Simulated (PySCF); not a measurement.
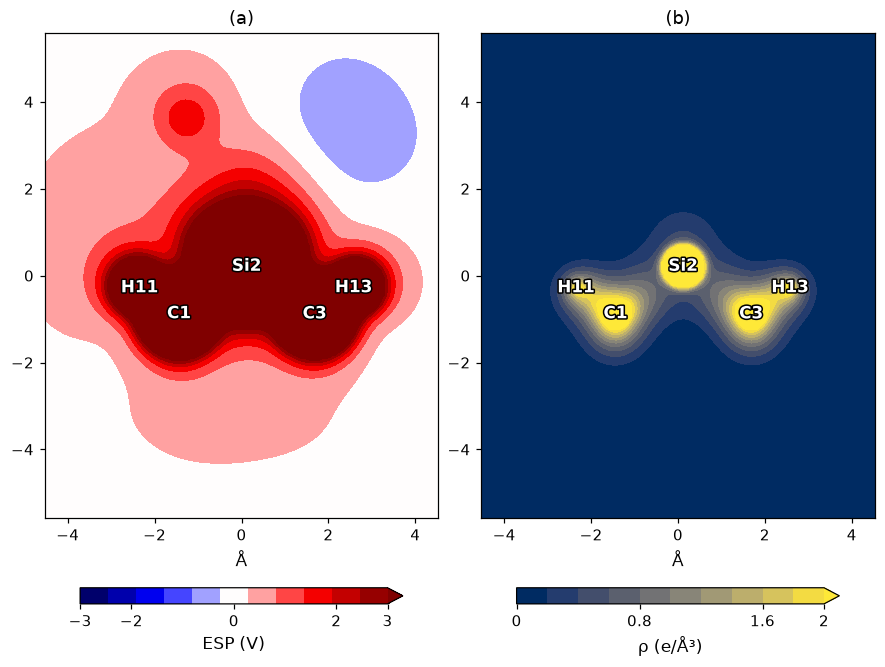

Figure 1: C$_{3}$H$_{9}$Cl$_{3}$Si$_{2}$ (SMILES C[Si](C)(Cl)[Si](C)(Cl)Cl). (a) electrostatic potential; (b) electron density on the plane of atoms C1, Si2 and C3.

Geometry: GFN2-xTB.

These are results of PySCF 2.14.0, PBE0/pcSseg-1, SCF density, in a chloroform solvent model, non-relativistic, not measurements.

```yaml
atoms:
  - { symbol: C, position_ang: [-1.0791, 1.7845, -0.1891] }
  - { symbol: Si, position_ang: [-0.8709, -0.0278, 0.3673] }
  - { symbol: C, position_ang: [-2.1847, -1.1211, -0.4797] }
  - { symbol: Cl, position_ang: [-1.2131, -0.0898, 2.3790] }
  - { symbol: Si, position_ang: [1.3018, -0.7703, -0.0785] }
  - { symbol: C, position_ang: [2.6707, 0.1270, 0.9002] }
  - { symbol: Cl, position_ang: [1.7185, -0.4963, -2.0609] }
  - { symbol: Cl, position_ang: [1.5212, -2.7655, 0.2806] }
  - { symbol: H, position_ang: [-2.0941, 2.1354, -0.0241] }
  - { symbol: H, position_ang: [-0.8583, 1.8993, -1.2457] }
  - { symbol: H, position_ang: [-0.4150, 2.4469, 0.3591] }
  - { symbol: H, position_ang: [-3.1934, -0.7769, -0.2650] }
  - { symbol: H, position_ang: [-2.1125, -2.1517, -0.1424] }
  - { symbol: H, position_ang: [-2.0573, -1.1200, -1.5582] }
  - { symbol: H, position_ang: [2.6901, 1.1879, 0.6678] }
  - { symbol: H, position_ang: [2.5144, 0.0273, 1.9704] }
  - { symbol: H, position_ang: [3.6549, -0.2769, 0.6719] }
```

Describe what can be read from this map.

Answer. Atoms in the plane: C, Si and H.
C–Si (1.91 Å): ρ is about 0.91 e/Å³ halfway.
C–H (1.09 Å): ρ is about 1.9 e/Å³ halfway.
Outside the dense part of the molecule the potential is most negative (−0.5 V) near Cl8, which lies off the plane.

The PBE0/pcSseg-1 NMR shielding run behind this (17 atoms in its input) took 47 s (wall time) on one thread of Arm Neoverse V2, with a peak memory of 1.2 GiB. The host was shared with other jobs, which can slow a run.
